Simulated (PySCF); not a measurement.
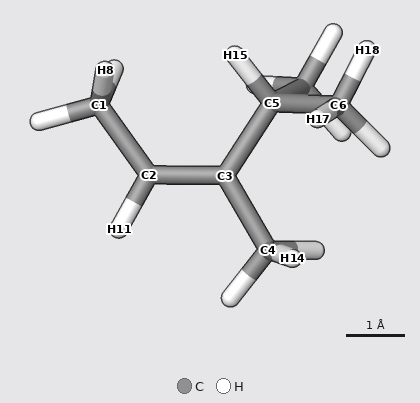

The input geometry (stick view, seen at a tilt; atoms are numbered from 1 in the order of the input).

# Excited-state calculation of C7H14

The run: excited-state calculation of C7H14. Method and program: TDA X3LYP/def2-SVPD, vertical, gas phase, core orbitals frozen in the response (PySCF 2.14.0).

The geometry comes from this level: GFN2-xTB. It belongs to a series of runs on one base structure; here: X3LYP/def2-SVPD; 6 states, TDA; aux def2-qzvpp-jkfit; level_shift 0.3.

### The input
```
{"job": {"kind": "uv", "xc": "X3LYP", "basis": "def2-SVPD", "nstates": 6, "ntriplets": 0, "tda": true, "scf": {"aux": "def2-qzvpp-jkfit", "level_shift": 0.3}}, "charge": 0, "multiplicity": 1}
C     -1.761030     1.882780    -0.051364
C     -1.651920     0.428025    -0.400020
C     -0.593128    -0.349504    -0.200574
C     -0.618423    -1.796744    -0.597715
C      0.691208     0.173613     0.402131
C      1.307021    -0.798144     1.409078
C      1.695949     0.493310    -0.709899
H     -1.671041     2.034157     1.024751
H     -0.978135     2.464985    -0.535964
H     -2.723036     2.276681    -0.368402
H     -2.534765    -0.005380    -0.851888
H      0.272336    -2.058199    -1.165749
H     -1.493274    -2.012310    -1.205979
H     -0.652351    -2.434432     0.284967
H      0.468399     1.104515     0.931844
H      1.644299    -1.708857     0.921430
H      0.584000    -1.060475     2.178284
H      2.165651    -0.335064     1.891436
H      1.265158     1.194172    -1.421324
H      2.597276     0.933674    -0.289055
H      1.976884    -0.409859    -1.246457
```

The first line tells a small driver script what to run in PySCF; the rest is the geometry in Å.

Run on 1 CPU thread, shared host.

Command:
```bash
OMP_NUM_THREADS=1 python <driver script> task.json out
```

### What the program printed
```
final grid: 153664 points
cycle   1  E = -274.8024800758  dE =  4.237e-01  |g| = 2.802e-01  |ddm| = 9.838e+00
cycle   2  E = -274.8257988343  dE = -2.332e-02  |g| = 1.070e-01  |ddm| = 1.036e+00
cycle   3  E = -274.8291180746  dE = -3.319e-03  |g| = 2.358e-02  |ddm| = 5.738e-01
cycle   4  E = -274.8293452575  dE = -2.272e-04  |g| = 7.544e-03  |ddm| = 1.577e-01
cycle   5  E = -274.8293730941  dE = -2.784e-05  |g| = 3.396e-03  |ddm| = 5.223e-02
cycle   6  E = -274.8293784536  dE = -5.359e-06  |g| = 1.010e-03  |ddm| = 2.527e-02
cycle   7  E = -274.8293792240  dE = -7.703e-07  |g| = 3.927e-04  |ddm| = 1.064e-02
cycle   8  E = -274.8293793641  dE = -1.402e-07  |g| = 1.713e-04  |ddm| = 4.438e-03
cycle   9  E = -274.8293793921  dE = -2.800e-08  |g| = 7.598e-05  |ddm| = 2.000e-03
cycle  10  E = -274.8293793980  dE = -5.810e-09  |g| = 3.308e-05  |ddm| = 9.124e-04
cycle  11  E = -274.8293793991  dE = -1.197e-09  |g| = 1.488e-05  |ddm| = 4.243e-04
cycle  12  E = -274.8293793994  dE = -2.495e-10  |g| = 6.813e-06  |ddm| = 2.004e-04
level shift removed, Fock matrix diagonalised once more
converged SCF energy = -274.8293793994

Static polarisability (au): isotropic 86.719, principal 73.682 84.207 102.268

Singlet excitations
state   eV       nm        f      main configurations
  1   5.9124    209.7   0.00291   H->L 0.96
  2   6.4789    191.4   0.00193   H->L+2 0.95
  3   6.6293    187.0   0.00985   H->L+3 0.87
  4   6.8073    182.1   0.12016   H->L+4 0.54, H->L+1 0.36
  5   7.2023    172.1   0.34328   H->L+1 0.45, H->L+4 0.42
  6   7.4635    166.1   0.00984   H->L+5 0.64, H->L+6 0.27
```

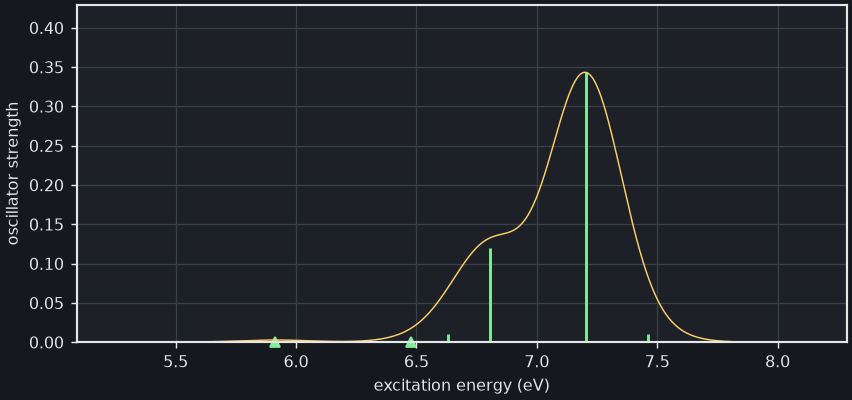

Computed excitations as sticks (degenerate states added up, dark ones marked on the axis), with a Gaussian envelope of 0.35 eV full width at half maximum, scaled to the tallest. Of the 6 states the lowest lies at 5.91 eV (f = 0.003); the strongest line is at 7.20 eV, or 172 nm (f = 0.343).

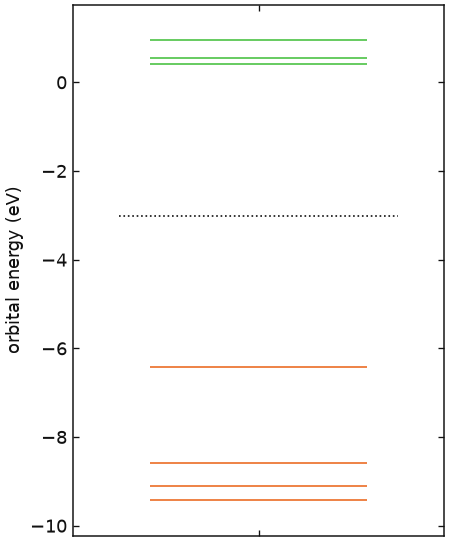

Orbital energies near the frontier; the dotted line parts filled from empty levels, and levels within 0.02 eV of each other stand side by side. Highest filled −6.42 eV, lowest empty 0.40 eV, 6.82 eV apart.

### Results in brief

- outcome: converged
- total energy: −274.829379 hartree
- HOMO: −6.42 eV
- LUMO: 0.40 eV
- dipole moment: 0.26 D
- mean polarisability: 86.72 a.u.
- lowest excitation: 5.91 eV
- wall time: 37 s
- peak memory: 0.97 GiB

### Notes

Settings chosen away from the usual ones: X3LYP/def2-SVPD; 6 states, TDA; aux def2-qzvpp-jkfit; level_shift 0.3.

Hardware used: one thread of Arm Neoverse V2. The machine was shared with other jobs.
